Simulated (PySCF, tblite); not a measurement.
# C4H10BO radical: geometry, infrared bands and EPR parameters

Aim: predict the infrared bands and EPR parameters of C4H10BO radical (`[BH]OC(C)(C)C`).

The runs use tblite 0.8.0 and PySCF 2.14.0, with density-fitted response routines of our own; the level of theory stands in each step. All values are computed, except where a source is named. Atoms count from 0, in the outputs and in this text.

**1. The starting structure**

16 atoms, charge 0, multiplicity 2; geometry from: force field or distance geometry start.

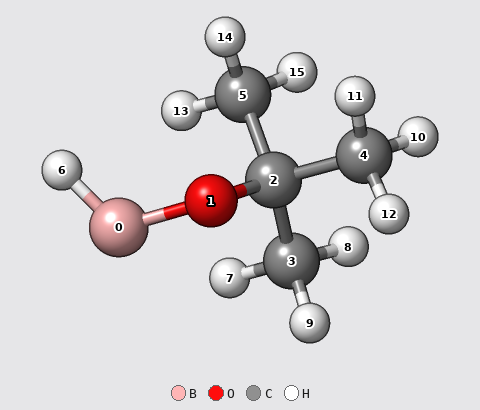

The starting geometry (boron pink, oxygen red, carbon grey, hydrogen white), atoms numbered.

**2. Relaxing the molecule with GFN2-xTB**

The job: settings as JSON, then the geometry in Å.

```
{"job": {"kind": "relax", "xc": "GFN2-xTB", "basis": "xTB"}, "charge": 0, "multiplicity": 2}
B      1.566500     1.374800     1.295800
O      1.310300     0.827900    -0.064000
C      0.167600    -0.010600    -0.131500
C      0.276100    -1.251600     0.761300
C      0.069900    -0.488100    -1.586600
C     -1.146500     0.771500     0.184500
H      1.097100     2.424700     1.597300
H      0.240900    -0.980100     1.849500
H     -0.552800    -1.969600     0.574200
H      1.233800    -1.783600     0.582000
H     -0.813000    -1.148500    -1.751000
H     -0.019400     0.379700    -2.279600
H      0.982100    -1.050600    -1.859900
H     -1.186800     1.046200     1.259400
H     -1.194000     1.712100    -0.415000
H     -2.039600     0.155000    -0.027800
```

Started as:

```sh
> OMP_NUM_THREADS=1 python probes_run.py task.json out
```

One launch serves the whole session: the jobs run in the order shown.

Output:

```text
step      E/eV     max force
  0    -513.81656    3.320
  1    -514.10591    1.973
  2    -514.22742    1.681
  3    -514.30045    1.437
  4    -514.35167    3.683
  5    -514.48985    1.155
  6    -514.55075    1.076
  7    -514.70019    1.429
  8    -514.75238    0.690
  9    -514.77279    0.565
 10    -514.81927    0.400
 11    -514.82906    0.432
 12    -514.84823    0.418
 13    -514.85884    0.278
 14    -514.87039    0.257
 15    -514.87694    0.221
 16    -514.88206    0.162
 17    -514.88463    0.090
 18    -514.88622    0.083
 19    -514.88713    0.079
 20    -514.88777    0.064
 21    -514.88835    0.060
 22    -514.88885    0.052
 23    -514.88921    0.043
 24    -514.88950    0.039
 25    -514.88977    0.041
 26    -514.89006    0.039
 27    -514.89038    0.045
 28    -514.89073    0.048
 29    -514.89106    0.043
 30    -514.89130    0.041
 31    -514.89144    0.029
 32    -514.89151    0.018
 33    -514.89155    0.016
 34    -514.89159    0.020
 35    -514.89164    0.026
 36    -514.89171    0.028
 37    -514.89181    0.030
 38    -514.89196    0.035
 39    -514.89213    0.036
 40    -514.89233    0.048
 41    -514.89255    0.049
 42    -514.89280    0.039
 43    -514.89306    0.035
 44    -514.89329    0.036
 45    -514.89345    0.037
 46    -514.89357    0.036
 47    -514.89367    0.034
 48    -514.89377    0.032
 49    -514.89390    0.040
 50    -514.89402    0.033
 51    -514.89413    0.025
 52    -514.89423    0.027
 53    -514.89436    0.040
 54    -514.89450    0.048
 55    -514.89464    0.036
 56    -514.89475    0.021
 57    -514.89484    0.023
 58    -514.89495    0.033
 59    -514.89509    0.037
 60    -514.89529    0.036
 61    -514.89555    0.043
 62    -514.89588    0.064
 63    -514.89634    0.088
 64    -514.89704    0.090
 65    -514.89769    0.052
 66    -514.89810    0.049
 67    -514.89850    0.061
 68    -514.89857    0.140
 69    -514.89916    0.049
 70    -514.89953    0.044
 71    -514.90019    0.080
 72    -514.90060    0.073
 73    -514.90103    0.064
 74    -514.90139    0.075
 75    -514.90193    0.076
 76    -514.90223    0.056
 77    -514.90282    0.044
 78    -514.90304    0.043
 79    -514.90359    0.055
 80    -514.90424    0.076
 81    -514.90453    0.045
 82    -514.90463    0.031
 83    -514.90481    0.029
 84    -514.90516    0.034
 85    -514.90549    0.035
 86    -514.90573    0.034
 87    -514.90588    0.025
 88    -514.90594    0.018
 89    -514.90599    0.016
 90    -514.90604    0.011
 91    -514.90607    0.010
 92    -514.90610    0.011
 93    -514.90612    0.019
 94    -514.90616    0.026
 95    -514.90620    0.025
 96    -514.90624    0.016
 97    -514.90627    0.013
 98    -514.90631    0.011
 99    -514.90634    0.016
100    -514.90638    0.013
101    -514.90640    0.009
```

Along the way: (not every step is listed)

| step | energy from step 0 (eV) | largest force (eV/Å) |
| --- | --- | --- |
| 0 | 0.0000 | 3.3202 |
| 1 | -0.2894 | 1.9733 |
| 2 | -0.4109 | 1.6813 |
| 3 | -0.4839 | 1.4365 |
| 4 | -0.5351 | 3.6833 |
| 5 | -0.6733 | 1.1545 |
| 6 | -0.7342 | 1.0764 |
| 7 | -0.8836 | 1.4291 |
| 8 | -0.9358 | 0.6899 |
| 16 | -1.0655 | 0.1622 |
| 24 | -1.0729 | 0.0393 |
| 32 | -1.0750 | 0.0178 |
| 40 | -1.0758 | 0.0484 |
| 48 | -1.0772 | 0.0319 |
| 56 | -1.0782 | 0.0214 |
| 64 | -1.0805 | 0.0898 |
| 72 | -1.0840 | 0.0732 |
| 80 | -1.0877 | 0.0759 |
| 88 | -1.0894 | 0.0182 |
| 96 | -1.0897 | 0.0163 |
| 97 | -1.0897 | 0.0132 |
| 98 | -1.0897 | 0.0107 |
| 99 | -1.0898 | 0.0157 |
| 100 | -1.0898 | 0.0127 |
| 101 | -1.0898 | 0.0088 |

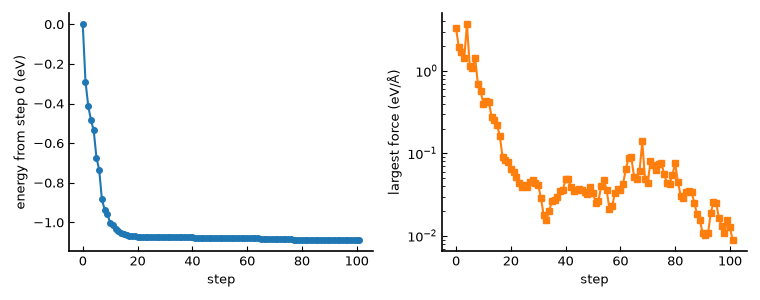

Energy and largest force along the relaxation.

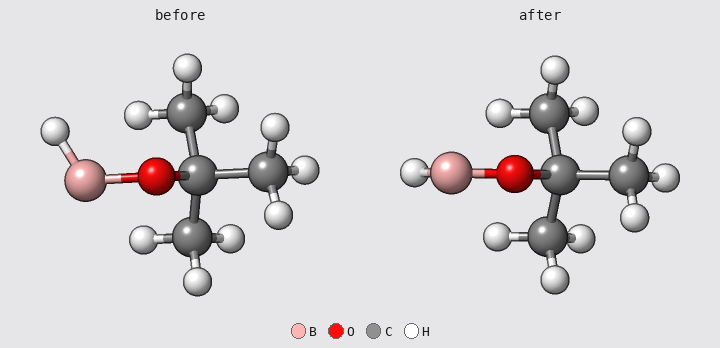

The geometry before (left) and after (right).

Distances of close pairs at the start and the end, largest changes first:

| bond | before (Å) | after (Å) | change (Å) |
| --- | --- | --- | --- |
| B0–O1 | 1.488 | 1.299 | -0.189 |
| O1–C2 | 1.419 | 1.466 | +0.047 |
| C2–C5 | 1.562 | 1.526 | -0.035 |
| C3–H7 | 1.122 | 1.088 | -0.034 |
| C5–H14 | 1.116 | 1.088 | -0.028 |
| C4–H10 | 1.115 | 1.087 | -0.027 |
| C4–H11 | 1.114 | 1.087 | -0.027 |
| C3–H8 | 1.112 | 1.088 | -0.025 |

The next job starts from the end point, and lists it.

**3. Infrared spectrum with GFN2-xTB**

The job: settings as JSON, then the geometry in Å.

```
{"job": {"kind": "ir", "xc": "GFN2-xTB", "basis": "xTB"}, "charge": 0, "multiplicity": 2}
B      1.649088     1.596973     0.964885
O      1.222774     0.909160    -0.050664
C      0.079583    -0.000149    -0.170890
C      0.265198    -1.152938     0.811535
C      0.089284    -0.503550    -1.612585
C     -1.199390     0.777603     0.126603
H      1.198351     1.647660     2.058025
H      0.321171    -0.770599     1.828282
H     -0.568116    -1.848224     0.741921
H      1.187990    -1.686193     0.593730
H     -0.717540    -1.215026    -1.770757
H     -0.034880     0.329546    -2.299971
H      1.036768    -0.990722    -1.829313
H     -1.191625     1.136683     1.153405
H     -1.275855     1.636159    -0.537369
H     -2.070397     0.142561    -0.018248
```

Output:

```text
mode    cm-1     km/mol
  1      85.3      0.08
  2     153.1      0.00
  3     210.5      0.01
  4     214.9      0.07
  5     235.1      0.46
  6     302.1      0.64
  7     338.2      1.74
  8     388.2      0.61
  9     401.0      0.02
 10     472.5      2.98
 11     613.1     25.15
 12     656.3     10.61
 13     819.4      5.15
 14     912.2     26.04
 15     950.8      0.98
 16     951.9      0.98
 17     960.9      0.00
 18    1027.6      0.96
 19    1029.9      0.82
 20    1155.1     44.08
 21    1247.0     48.97
 22    1253.3     38.37
 23    1347.7     49.71
 24    1393.9      9.12
 25    1394.9      8.66
 26    1415.2      3.45
 27    1470.5      0.00
 28    1485.4      0.53
 29    1485.8      0.18
 30    1487.2      1.21
 31    1488.0      2.94
 32    1504.6      7.52
 33    2439.3    248.97
 34    3026.1      1.21
 35    3028.2      9.16
 36    3029.1      4.02
 37    3034.3     31.90
 38    3036.0     91.48
 39    3036.9     13.33
 40    3038.4     15.16
 41    3042.4     58.84
 42    3045.6     29.99
```

Which atoms move in the most intense modes:

| cm⁻¹ | km/mol | atoms |
| --- | --- | --- |
| 1155 | 44.1 | C2 29 %, H8 10 %, H15 10 % |
| 1247 | 49.0 | C2 57 % |
| 1253 | 38.4 | C2 59 % |
| 1348 | 49.7 | B0 54 %, O1 37 % |
| 2439 | 249.0 | H6 92 % |
| 3034 | 31.9 | H14 39 %, H9 31 %, H7 13 % |
| 3036 | 91.5 | H10 57 %, H15 14 %, H8 14 % |
| 3042 | 58.8 | H11 37 %, H12 34 %, H9 12 % |

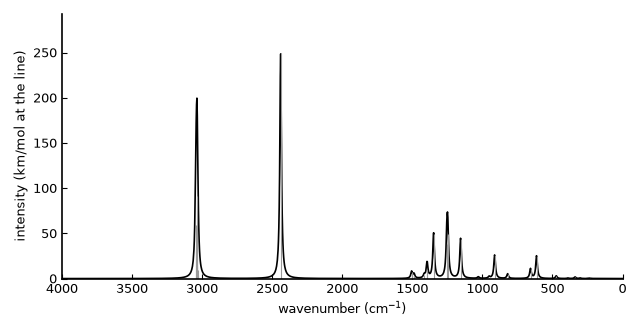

The infrared spectrum from these modes, unscaled. Lines are broadened to a width of 14 cm⁻¹ (Lorentzian).

**4. EPR parameters: B3LYP/pcH-1**

The job, as its differences from that of step 3:

```diff
@@ -1,2 +1,2 @@
-{"job": {"kind": "ir", "xc": "GFN2-xTB", "basis": "xTB"}, "charge": 0, "multiplicity": 2}
+{"job": {"kind": "epr", "basis": "pcH-1"}, "charge": 0, "multiplicity": 2}
 B      1.649088     1.596973     0.964885
```

Method: UKS B3LYP, pcH-1 on B C H O, non-relativistic, mean-field spin-orbit, GIAO.

Output:

```text
UKS, coarse grid
  cycle   1  E = -258.40405130  |g| = 5.27e-01
  cycle   2  E = -258.20291173  |g| = 9.00e-01
  cycle   3  E = -258.50683910  |g| = 1.46e-01
  cycle   4  E = -258.51513906  |g| = 3.15e-02
  cycle   5  E = -258.51558461  |g| = 5.68e-03
  cycle   6  E = -258.51560429  |g| = 1.60e-03
  cycle   7  E = -258.51560687  |g| = 5.71e-04
UKS, final grid
  cycle   1  E = -258.51564230  |g| = 6.21e-04
  cycle   2  E = -258.51564213  |g| = 8.95e-04
  cycle   3  E = -258.51564251  |g| = 1.01e-04
  cycle   4  E = -258.51564252  |g| = 5.91e-05
  cycle   5  E = -258.51564252  |g| = 2.20e-05
E = -258.51564252 Eh   <S^2> = 0.7518 (exact 0.7500)
g shifts (ppm)      1          2          3
  rmc          -108       -108       -108
  gc             14         19        -53
  oz_so       -1950        -66        622
  total       -2044       -156        461
hyperfine (MHz)  atom isotope    a_iso     a_fc   dipolar eigenvalues
    0   11B     499.78     499.78    -38.01    -34.12     72.13
    1   17O    -133.00    -133.00    -11.32      1.35      9.98
    2   13C      53.29      53.29     -6.57     -6.17     12.74
    3   13C      -2.27      -2.27     -0.75      0.18      0.57
    4   13C      -2.13      -2.13     -0.36     -0.33      0.69
    5   13C      -2.25      -2.25     -0.75      0.15      0.59
    6    1H     154.54     154.54    -14.95     -3.44     18.39
    7    1H      -0.51      -0.51     -2.56     -1.58      4.14
    8    1H       2.82       2.82     -1.20     -0.67      1.87
    9    1H       1.54       1.54     -1.64     -1.05      2.69
   10    1H       2.26       2.26     -0.89     -0.72      1.61
   11    1H       0.48       0.48     -1.37     -1.02      2.39
   12    1H       0.55       0.55     -1.40     -1.05      2.44
   13    1H      -0.51      -0.51     -2.51     -1.51      4.03
   14    1H       1.66       1.66     -1.69     -1.09      2.78
   15    1H       2.62       2.62     -1.19     -0.67      1.86
```

Wall time 26 s (1 thread of AMD EPYC 9R45, shared host); peak memory 1 GiB.

Principal g values 2.00027, 2.00216, 2.00278; g(iso) = 2.00174, against 2.00232 for a free electron.

Mean a(iso) over the nuclei that a row names, and the largest dipolar term of the row (other rows stand at the frozen geometry):

| nuclei | isotope | a(iso) (MHz) | a(iso) (G, at g = 2.0023) | largest dipolar term (MHz) |
| --- | --- | --- | --- | --- |
| B0 | 11B | 499.8 | 178.3 | 72.1 |
| H6 | 1H | 154.5 | 55.1 | 18.4 |
| O1 | 17O | -133.0 | -47.5 | -11.3 |
| C2 | 13C | 53.3 | 19.0 | 12.7 |
| C3, C4, C5 | 13C | -2.2 | -0.8 | -0.7 |
| H7, H8, H9, H10, H11 and 4 more | 1H | 1.2 | 0.4 | 4.1 |

Mulliken spin populations:

B0 0.91; O1 -0.02; C2 0.06; C3 0.00; C4 0.00; C5 0.00; H6 0.05; H7 0.00; H8 0.00; H9 0.00; H10 0.00; H11 0.00; H12 0.00; H13 0.00; H14 0.00; H15 0.00

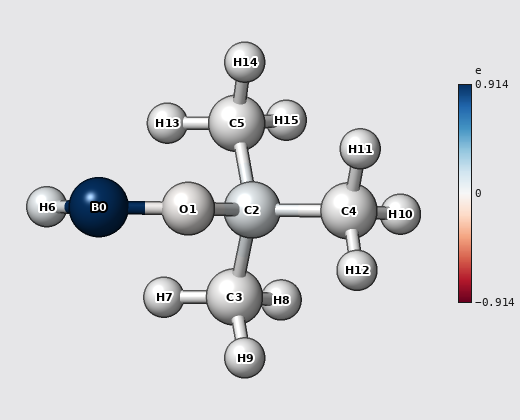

Mulliken spin populations, as colours on the atoms.

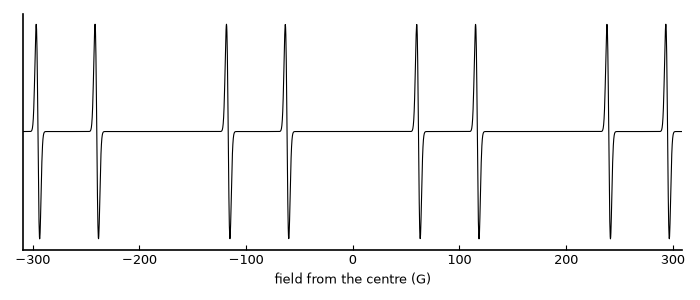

First-order isotropic spectrum (first derivative, main isotopes with spin only, couplings over 0.8 MHz, Gaussian width 1.5 G; couplings of the frozen geometry, rotation of groups not averaged beyond the rows shown).

The fields below are evaluated on a grid from the run's orbitals.

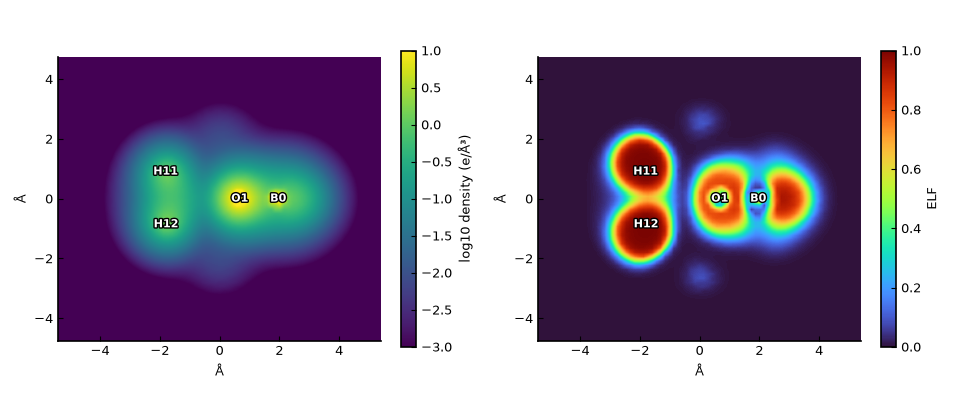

Density (left) and ELF (right) in a plane through or near 4 of the atoms.

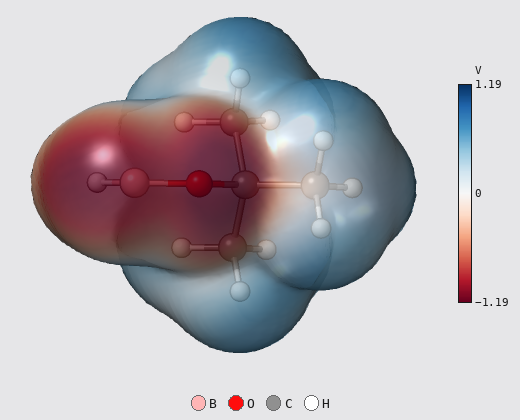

Electrostatic potential on the surface of density 0.002 e/bohr³; red is low, blue high. It runs from -1.19 V near O1 to 0.95 V near H8.

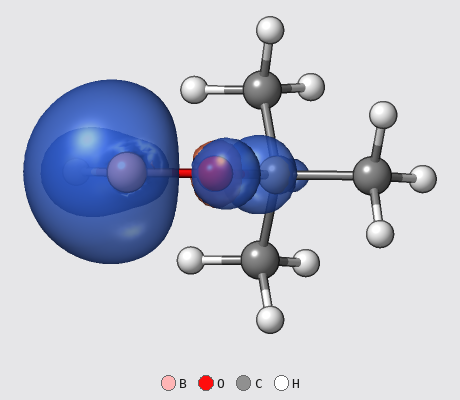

Spin density at ±0.02 e/Å³ (alpha excess blue, beta excess red).

**5. What came out**

| quantity | value |
| --- | --- |
| strongest single infrared mode (GFN2-xTB) | 2439 cm⁻¹, 249 km/mol |
| zero-point energy (GFN2-xTB) | 83.8 kcal/mol |
| g(iso) (B3LYP) | 2.00174 |
| ⟨S²⟩ | 0.752 (exact 0.75) |
| largest a(iso) (averaged by class) | 11B on B0, 499.8 MHz |
| potential on the surface of density 0.002 e/bohr³, 1st and 99th percentile | -1.19 V and 0.95 V |

What this shows: The optimisation took 101 steps and gained 1.090 eV; among the close pairs (by a distance rule), B0–O1 changed most, from 1.488 to 1.299 Å. No mode is imaginary among the 42: a minimum at this level. The strongest single mode, at 2439 cm⁻¹, moves mainly H6. GFN2-xTB is a fitted tight-binding method: band positions and strengths are rough. Its intensities can rank the bands wrongly. Most of the unpaired spin sits on B0 (0.91 e). The isotropic g lies 0.6 ppt below the free-electron value. These values are for one conformer; the search (at its own cheap level) found 1 more, at 0.92 kcal/mol, and measured spectra average over such forms.
